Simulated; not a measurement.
Single-point calculation, with input and output: C2H6ClNSi

System: C2H6ClNSi.
Method: RKS wB97X-V/def2-TZVPD.

The geometry comes from this level: PBE0-D4/def2-TZVP.

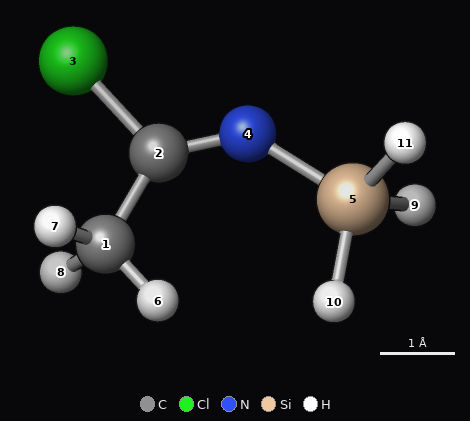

Figure 1. The input geometry (ball-and-stick view, seen at a tilt; atoms are numbered from 1 in the order of the input).

Input file
```yaml
crystal:
  periodic: [false, false, false]
  atoms:
    - {symbol: C, position_ang: [-0.681753, -1.065864, 0.962156]}
    - {symbol: C, position_ang: [0.616659, -0.845028, 0.260426]}
    - {symbol: Cl, position_ang: [1.748139, -2.178441, 0.598314]}
    - {symbol: N, position_ang: [0.990177, 0.075937, -0.475836]}
    - {symbol: Si, position_ang: [0.242668, 1.521223, -1.051971]}
    - {symbol: H, position_ang: [-1.372133, -0.247635, 0.758240]}
    - {symbol: H, position_ang: [-1.120944, -2.010177, 0.634448]}
    - {symbol: H, position_ang: [-0.510747, -1.146268, 2.037382]}
    - {symbol: H, position_ang: [1.082567, 2.659701, -0.609795]}
    - {symbol: H, position_ang: [-1.151031, 1.731967, -0.560409]}
    - {symbol: H, position_ang: [0.221798, 1.447785, -2.532353]}
basis:
  gaussian: {orbitals: def2-TZVPD}
hamiltonian: {xc: {name: wB97X-V}, pseudopotentials: {relativity: scalar}}
accuracy: high
multiplicity: 3
output: {forces: true}
```

Launched with:
```bash
dft run in.yaml --threads 4 --pin off --events-out ev --progress --plain --max-ram 10444MiB
```

The program's output
```
Error: YAML parse error: error: line 19 column 1: unknown field `multiplicity`, expected one of crystal, accuracy, basis, kpoints, hamiltonian, magnetization, projection, total_charge, correlation, batch, efield, external_charges, scf, relax, neb, saddle, md, ramp, phonons, dielectric, real_time, elastic, magnetic_configurations, gw, evaluate, workflow, output, checkpoint, execution
  --> <input>:19:1
   |
17 | hamiltonian: {xc: {name: wB97X-V}, pseudopotentials: {relativity:…
18 | accuracy: high
19 | multiplicity: 3
   | ^ unknown field `multiplicity`, expected one of crystal, accuracy, basis, kpoints, hamiltonian, magnetization, projection, total_charge, correlation, batch, efield, external_charges, scf, relax, neb, saddle, md, ramp, phonons, dielectric, real_time, elastic, magnetic_configurations, gw, evaluate, workflow, output, checkpoint, execution
20 | output: {forces: true}
   |
```

What the run reported

```json
{"quantity": "outcome", "value": "refused by the program"}
{"quantity": "hardware", "value": "4 threads of Arm Neoverse V2, 23 GiB of memory available, shared host"}
```

What went wrong

The input was spoiled on purpose: key. The program refused the input: “YAML parse error: error: line 19 column 1: unknown field `multiplicity`, expected one of crystal, accuracy, basis, kpoints, hamiltonian, magnetization, projection, total_charge, correlation, batch, efield, external_charges, scf, relax, neb, saddle, md, ramp, phonons, dielectric, real_time, elastic, …”

Cost: the run behind this (11 atoms in its input) lasted 0.05 s of wall time on 4 threads of Arm Neoverse V2. The machine was shared, and the program was a development build.
